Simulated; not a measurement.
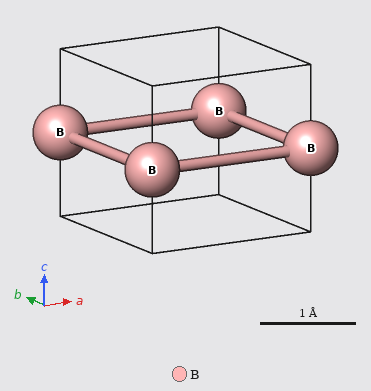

The input geometry (ball-and-stick view of the cell of the calculation, seen at an oblique angle). An atom can appear more than once, as a periodic image. Near neighbours in the periodic cell (some may lie outside the picture): B has 6 B at 1.81 to 1.93 Å.

## B: geometry relaxation (part 1 of 2)

System: B (P4/mmm, 1 atom in the cell).
Method: DFT PBE, scalar-relativistic, plane waves, PAW, no spin polarisation.

The structure was made by a generator, so it may or may not be a known phase.

Input
```yaml
crystal:
  lattice:
    - [1.9276266873, 0.0, 0.0]
    - [0.0, 1.9276266873, 0.0]
    - [0.0, 0.0, 1.8146630182]
  atoms:
    - { symbol: B, position: [0.0, 0.0, 0.5] }
basis:
  ecutwfc: 420
kpoints:
  mp_grid: { grid: [28, 28, 30] }
hamiltonian:
  xc: pbe
scf:
  occupations: { method: gaussian, width: 0.1 }
output:
  forces: true
  stress: true
  eigenvalues: true
  write_density: true
  write_potential: true
  elf: true
  volumetric_format: npy
relax:
  adjacent_minimum: "off"
  f_tol: 0.01
  max_steps: 80
  cell: { stress_tol: 0.05 }
```

Run on 1 thread of Intel Xeon (Granite Rapids), 176 GiB of memory available, shared host.

Run as:
```bash
dft run input.yaml --threads 1 --pin off --max-ram 2560MiB --backend cpu --events-out ev --progress --plain --runs-dir out
```

Output
```
Engine: dft, x86_64-unknown-linux-gnu
Pseudopotentials: kind: paw
Pseudopotential: B, paw, valence charge 3, recommended cutoff 420 eV (normal), B.paw
Functional definition: PBE
  parameter kappa = 0.804
  parameter beta = 0.06672455060314922
  exchange = pbe_x(kappa = kappa, mu = beta*pi^2/3)
  correlation = pbe_c(beta = beta)
Crystal: 1 atoms, lattice volume = 6.743 Å³
Basis set: ecut = 420 eV, 139 PW (Γ), exchange–correlation on 30×30×30 points (8 copies of the dense FFT grid, shifted against one another)
Bands: 6, of which v1, the nominal top of the filled ones, is band 2 counted from 1 (1 counted from 0)
Symmetry: 16 space group operations
Space group: P4/mmm (ITA 123), of the structure as read, at distance tolerance 1.9e-5 Å
k-points: 1920 of 23520
Non-local potential: B, projectors of the file, l = 0: 2, l = 1: 2, l = 2: 1
PAW form: soft (Blöchl's): semilocal exchange-correlation on the pseudo side does not see the compensation charge
PAW one-centre angular grid: B, 110 points (default); XC on 64 Gauss nodes
Initial density: superposition of atomic densities (neutral atoms: chi_scale 0, normalization atom), corrected by the library's trained network
Initial wavefunctions: pseudopotential atomic-orbital guess
Functional: x = pbe(κ = 0.804, μ = 0.2195149727645171), c = pbe(β = 0.06672455060314922)
SCF iter   1: F=—  HF=-154.805997 eV  |F-HF|=—  |Δ(HF+E_count)|=         —  Δρ=3.51e-3  dr2=4.31e-4  ethr=1.77e-3  ⟨swp⟩=4.4  Hψ=86253  notcnv=0
preconditioner: auto → none  [metal: Δε(μ)=0.003 eV  Ē_g=23.005 eV  σ=0.100 eV  W_gap=0.02  n_scr=0 (ndim 8)  ℏωp=24.8 eV  f_vac=0.000  D(μ)=0.31/eV (n_scr^D=0)]
SCF iter   2: F=—  HF=-154.805977 eV  |F-HF|=—  |Δ(HF+E_count)|=   2.04e-5  Δρ=1.54e-3  dr2=7.06e-5  ethr=1.44e-5  ⟨swp⟩=1.0  Hψ=26880  notcnv=0
SCF iter   3: F=—  HF=-154.806019 eV  |F-HF|=—  |Δ(HF+E_count)|=   4.20e-5  Δρ=1.96e-4  dr2=1.08e-6  ethr=2.35e-6  ⟨swp⟩=1.8  Hψ=13338  notcnv=0
iter 4 did not close the SCF: its close was put off for the readings that it lacked (scf_convergence_deferred on its scf_iter line)
SCF iter   4: F=-154.806020 eV  HF=-154.806020 eV  |F-HF|=1.53e-8  |Δ(HF+E_count)|=   1.23e-6  Δρ=2.38e-5  dr2=1.73e-8  ethr=3.60e-8  ⟨swp⟩=2.0  Hψ=14194  notcnv=0
iter 5 did not close the SCF: its close was put off for the readings that it lacked (scf_convergence_deferred on its scf_iter line)
SCF iter   5: F=-154.806020 eV  HF=-154.806020 eV  |F-HF|=1.40e-11  |Δ(HF+E_count)|=   1.66e-8  Δρ=1.89e-6  dr2=1.52e-10  ethr=5.77e-10  ⟨swp⟩=2.0  Hψ=14214  notcnv=0
SCF iter   6: F=-154.806020 eV  HF=-154.806020 eV  |F-HF|=3.69e-13  |Δ(HF+E_count)|=  5.57e-12  Δρ=1.79e-7  dr2=1.56e-12  ethr=5.07e-12  ⟨swp⟩=4.7  Hψ=44988  notcnv=0
SCF 1 converged in 6 iterations: F = -154.806020 eV  dr2 = 1.56e-12
  greatest PAW one-centre occupation: 0.542 electrons in one spin orbital (limit 2), on the B atom at site 0 (counted from 0), in its partial waves of l = 0
relax step   1: F+E_penalty+E_count = -154.80602008 eV  Δ(F+E_penalty+E_count) = +0.000e0 eV  max|allowed force component| = 0.000e0 eV/Å  Δτ_max = 0.0000 Å  P = -0.108 GPa  Ω = 6.743 Å³  (6 SCF iters, accepted)
Crystal: 1 atoms, lattice volume = 6.726 Å³
Initial density: handed on by an earlier stage of this run
Initial wavefunctions: those handed on with the density
iter 1 solved again at ethr=1.42e-5 eV; its pass at ethr=3.10e-3 eV (dr2=4.27e-4 eV) is discarded
SCF iter   1: F=—  HF=-154.810562 eV  |F-HF|=—  |Δ(HF+E_count)|=         —  Δρ=3.12e-3  dr2=4.41e-4  ethr=1.42e-5  ⟨swp⟩=1.0  Hψ=105534  notcnv=0
preconditioner: auto → none  [metal: Δε(μ)=0.008 eV  Ē_g=23.034 eV  σ=0.100 eV  W_gap=0.05  n_scr=0 (ndim 8)  ℏωp=24.8 eV  f_vac=0.000  D(μ)=0.32/eV (n_scr^D=0)]
SCF iter   2: F=—  HF=-154.810430 eV  |F-HF|=—  |Δ(HF+E_count)|=   1.31e-4  Δρ=1.24e-3  dr2=6.73e-5  ethr=1.42e-5  ⟨swp⟩=1.0  Hψ=11520  notcnv=0
SCF iter   3: F=—  HF=-154.810409 eV  |F-HF|=—  |Δ(HF+E_count)|=   2.12e-5  Δρ=3.08e-5  dr2=2.06e-8  ethr=3.33e-9  ⟨swp⟩=6.9  Hψ=74440  notcnv=0
SCF iter   4: F=-154.810409 eV  HF=-154.810409 eV  |F-HF|=3.90e-10  |Δ(HF+E_count)|=   1.62e-8  Δρ=4.62e-6  dr2=3.61e-10  ethr=6.86e-10  ⟨swp⟩=4.1  Hψ=40301  notcnv=0
SCF 2 converged in 4 iterations: F = -154.810409 eV  dr2 = 3.61e-10
relax step   2: F+E_penalty+E_count = -154.81040930 eV  Δ(F+E_penalty+E_count) = -4.389e-3 eV  max|allowed force component| = 0.000e0 eV/Å  Δτ_max = 0.0000 Å  P = -0.049 GPa  Ω = 6.726 Å³  energy of the carried Pulay correction = +1.109e-5 eV  (4 SCF iters, dr2 threshold 1.00e-7 eV, accepted)
Crystal: 1 atoms, lattice volume = 6.676 Å³
Basis set: ecut = 420 eV, 131 PW (Γ), exchange–correlation on 30×30×30 points (8 copies of the dense FFT grid, shifted against one another)
iter 1 solved again at ethr=1.19e-4 eV; its pass at ethr=3.10e-3 eV (dr2=3.56e-3 eV) is discarded
SCF iter   1: F=—  HF=-154.818949 eV  |F-HF|=—  |Δ(HF+E_count)|=         —  Δρ=8.81e-3  dr2=3.58e-3  ethr=1.19e-4  ⟨swp⟩=1.0  Hψ=110165  notcnv=0
preconditioner: auto → none  [metal: Δε(μ)=0.006 eV  Ē_g=23.133 eV  σ=0.100 eV  W_gap=0.04  n_scr=0 (ndim 8)  ℏωp=24.9 eV  f_vac=0.000  D(μ)=0.35/eV (n_scr^D=0)]
SCF iter   2: F=—  HF=-154.817859 eV  |F-HF|=—  |Δ(HF+E_count)|=   1.09e-3  Δρ=3.47e-3  dr2=5.44e-4  ethr=1.19e-4  ⟨swp⟩=1.0  Hψ=11520  notcnv=0
SCF iter   3: F=—  HF=-154.817668 eV  |F-HF|=—  |Δ(HF+E_count)|=   1.91e-4  Δρ=7.95e-5  dr2=1.11e-7  ethr=1.81e-5  ⟨swp⟩=1.0  Hψ=11520  notcnv=0
SCF iter   4: F=—  HF=-154.817669 eV  |F-HF|=—  |Δ(HF+E_count)|=   1.32e-6  Δρ=1.09e-5  dr2=2.06e-9  ethr=3.33e-9  ⟨swp⟩=7.7  Hψ=67414  notcnv=0
SCF iter   5: F=-154.817669 eV  HF=-154.817669 eV  |F-HF|=2.98e-12  |Δ(HF+E_count)|=   2.42e-9  Δρ=6.56e-7  dr2=1.36e-11  ethr=6.88e-11  ⟨swp⟩=3.3  Hψ=38140  notcnv=0
SCF 3 converged in 5 iterations: F = -154.817669 eV  dr2 = 1.36e-11
relax step   3: F+E_penalty+E_count = -154.81766911 eV  Δ(F+E_penalty+E_count) = -7.260e-3 eV  max|allowed force component| = 0.000e0 eV/Å  Δτ_max = 0.0000 Å  P = +0.836 GPa  Ω = 6.676 Å³  energy of the carried Pulay correction = +4.780e-5 eV  (5 SCF iters, dr2 threshold 1.00e-7 eV, accepted)
Crystal: 1 atoms, lattice volume = 6.744 Å³
iter 1 solved again at ethr=6.16e-5 eV; its pass at ethr=3.10e-3 eV (dr2=1.85e-3 eV) is discarded
SCF iter   1: F=—  HF=-154.819424 eV  |F-HF|=—  |Δ(HF+E_count)|=         —  Δρ=6.28e-3  dr2=1.89e-3  ethr=6.16e-5  ⟨swp⟩=1.0  Hψ=108110  notcnv=0
preconditioner: auto → none  [metal: Δε(μ)=0.004 eV  Ē_g=22.974 eV  σ=0.100 eV  W_gap=0.02  n_scr=0 (ndim 8)  ℏωp=24.8 eV  f_vac=0.000  D(μ)=0.32/eV (n_scr^D=0)]
SCF iter   2: F=—  HF=-154.818844 eV  |F-HF|=—  |Δ(HF+E_count)|=   5.80e-4  Δρ=2.50e-3  dr2=2.93e-4  ethr=6.16e-5  ⟨swp⟩=1.0  Hψ=11520  notcnv=0
SCF iter   3: F=—  HF=-154.818741 eV  |F-HF|=—  |Δ(HF+E_count)|=   1.03e-4  Δρ=6.41e-5  dr2=8.63e-8  ethr=9.76e-6  ⟨swp⟩=1.0  Hψ=11521  notcnv=0
SCF iter   4: F=—  HF=-154.818742 eV  |F-HF|=—  |Δ(HF+E_count)|=   1.31e-6  Δρ=7.79e-6  dr2=1.15e-9  ethr=2.88e-9  ⟨swp⟩=7.6  Hψ=66926  notcnv=0
SCF iter   5: F=-154.818742 eV  HF=-154.818742 eV  |F-HF|=1.36e-12  |Δ(HF+E_count)|=   1.06e-9  Δρ=2.58e-7  dr2=1.26e-12  ethr=3.85e-11  ⟨swp⟩=3.0  Hψ=37663  notcnv=0
SCF 4 converged in 5 iterations: F = -154.818742 eV  dr2 = 1.26e-12
  greatest PAW one-centre occupation: 0.540 electrons in one spin orbital (limit 2), on the B atom at site 0 (counted from 0), in its partial waves of l = 0
relax step   4: F+E_penalty+E_count = -154.81874182 eV  Δ(F+E_penalty+E_count) = -1.073e-3 eV  max|allowed force component| = 0.000e0 eV/Å  Δτ_max = 0.0000 Å  P = -1.606 GPa  Ω = 6.744 Å³  energy of the carried Pulay correction = -1.116e-4 eV  (5 SCF iters, accepted)
Crystal: 1 atoms, lattice volume = 6.684 Å³
Basis set: ecut = 420 eV, 123 PW (Γ), exchange–correlation on 30×30×30 points (8 copies of the dense FFT grid, shifted against one another)
iter 1 solved again at ethr=4.89e-6 eV; its pass at ethr=3.10e-3 eV (dr2=1.47e-4 eV) is discarded
SCF iter   1: F=—  HF=-154.819219 eV  |F-HF|=—  |Δ(HF+E_count)|=         —  Δρ=1.80e-3  dr2=1.52e-4  ethr=4.89e-6  ⟨swp⟩=1.1  Hψ=103080  notcnv=0
preconditioner: auto → none  [metal: Δε(μ)=0.006 eV  Ē_g=23.113 eV  σ=0.100 eV  W_gap=0.03  n_scr=0 (ndim 8)  ℏωp=24.9 eV  f_vac=0.000  D(μ)=0.34/eV (n_scr^D=0)]
SCF iter   2: F=—  HF=-154.819175 eV  |F-HF|=—  |Δ(HF+E_count)|=   4.43e-5  Δρ=7.28e-4  dr2=2.42e-5  ethr=4.89e-6  ⟨swp⟩=1.0  Hψ=11520  notcnv=0
SCF iter   3: F=—  HF=-154.819168 eV  |F-HF|=—  |Δ(HF+E_count)|=   6.82e-6  Δρ=3.16e-5  dr2=2.80e-8  ethr=3.33e-9  ⟨swp⟩=6.4  Hψ=58382  notcnv=0
SCF iter   4: F=-154.819168 eV  HF=-154.819168 eV  |F-HF|=3.33e-11  |Δ(HF+E_count)|=   1.17e-8  Δρ=1.59e-6  dr2=6.00e-11  ethr=9.33e-10  ⟨swp⟩=4.3  Hψ=40395  notcnv=0
SCF 5 converged in 4 iterations: F = -154.819168 eV  dr2 = 6.00e-11
relax step   5: F+E_penalty+E_count = -154.81916820 eV  Δ(F+E_penalty+E_count) = -4.264e-4 eV  max|allowed force component| = 0.000e0 eV/Å  Δτ_max = 0.0000 Å  P = +0.465 GPa  Ω = 6.684 Å³  energy of the carried Pulay correction = +5.227e-6 eV  (4 SCF iters, dr2 threshold 1.00e-7 eV, accepted)
Crystal: 1 atoms, lattice volume = 6.697 Å³
iter 1 solved again at ethr=3.82e-7 eV; its pass at ethr=3.10e-3 eV (dr2=1.14e-5 eV) is discarded
SCF iter   1: F=—  HF=-154.819179 eV  |F-HF|=—  |Δ(HF+E_count)|=         —  Δρ=5.00e-4  dr2=1.18e-5  ethr=3.82e-7  ⟨swp⟩=1.1  Hψ=99462  notcnv=0
preconditioner: auto → none  [metal: Δε(μ)=0.005 eV  Ē_g=23.084 eV  σ=0.100 eV  W_gap=0.03  n_scr=0 (ndim 8)  ℏωp=24.9 eV  f_vac=0.000  D(μ)=0.34/eV (n_scr^D=0)]
SCF iter   2: F=—  HF=-154.819176 eV  |F-HF|=—  |Δ(HF+E_count)|=   2.34e-6  Δρ=2.00e-4  dr2=1.85e-6  ethr=3.82e-7  ⟨swp⟩=1.0  Hψ=11520  notcnv=0
SCF iter   3: F=-154.819176 eV  HF=-154.819176 eV  |F-HF|=6.48e-10  |Δ(HF+E_count)|=   6.24e-7  Δρ=7.45e-6  dr2=1.49e-9  ethr=3.33e-9  ⟨swp⟩=5.2  Hψ=41450  notcnv=0
SCF 6 converged in 3 iterations: F = -154.819176 eV  dr2 = 1.49e-9
  greatest PAW one-centre occupation: 0.541 electrons in one spin orbital (limit 2), on the B atom at site 0 (counted from 0), in its partial waves of l = 0
relax step   6: F+E_penalty+E_count = -154.81917571 eV  Δ(F+E_penalty+E_count) = -7.512e-6 eV  max|allowed force component| = 0.000e0 eV/Å  Δτ_max = 0.0000 Å  P = +0.015 GPa  Ω = 6.697 Å³  energy of the carried Pulay correction = -2.050e-5 eV  (3 SCF iters, dr2 threshold 1.00e-7 eV, accepted)
Initial wavefunctions: pseudopotential atomic-orbital guess (no wavefunctions were taken with the density)
iter 1 solved again at ethr=5.06e-8 eV; its pass at ethr=3.10e-3 eV (dr2=1.52e-6 eV) is discarded
SCF iter   1: F=—  HF=-154.819321 eV  |F-HF|=—  |Δ(HF+E_count)|=         —  Δρ=1.31e-4  dr2=9.86e-8  ethr=5.06e-8  ⟨swp⟩=2.0  Hψ=116894  notcnv=0
SCF iter   2: F=—  HF=-154.819323 eV  |F-HF|=—  |Δ(HF+E_count)|=   1.64e-6  Δρ=6.66e-5  dr2=2.56e-8  ethr=3.29e-9  ⟨swp⟩=1.2  Hψ=11941  notcnv=0
SCF iter   3: F=-154.819323 eV  HF=-154.819323 eV  |F-HF|=5.57e-12  |Δ(HF+E_count)|=   1.63e-7  Δρ=6.46e-7  dr2=6.96e-12  ethr=1.00e-12  ⟨swp⟩=3.9  Hψ=40248  notcnv=0
SCF 7 converged in 3 iterations: F = -154.819323 eV  dr2 = 6.96e-12
```

Time and hardware: the PBE cell relaxation behind this needed 42 s on one thread of Intel Xeon 6975P-C (Granite Rapids). The machine was shared, so the time is rough. The program was a development build.
